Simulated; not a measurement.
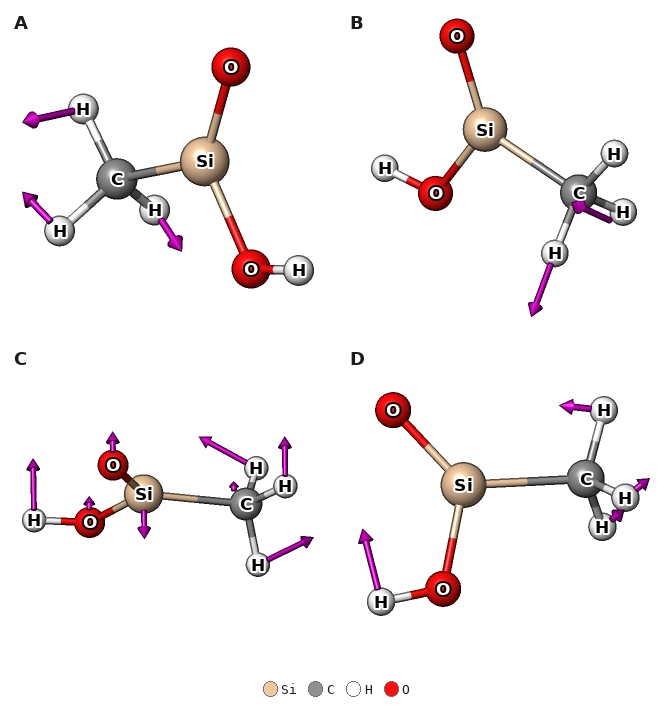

4 normal modes of one molecule or complex, as arrows. Harmonic vibrations computed with RKS PBE0-D4/def2-TZVP at a stationary point of the same level.

**Match the panels to the wavenumbers 300 cm⁻¹, 862 cm⁻¹, 1444 cm⁻¹, 3142 cm⁻¹.**

A: 1444 cm⁻¹, H–C–H bending
B: 3142 cm⁻¹, out-of-phase stretching of 2 C–H bonds
C: 300 cm⁻¹
D: 862 cm⁻¹, H–O–Si bending

Timing: the PBE0-D4/def2-TZVP vibrational analysis behind this (8 atoms in its input) needed 39 s of wall time on 4 threads of Arm Neoverse V2. The host was shared with other jobs. The program was a development build.
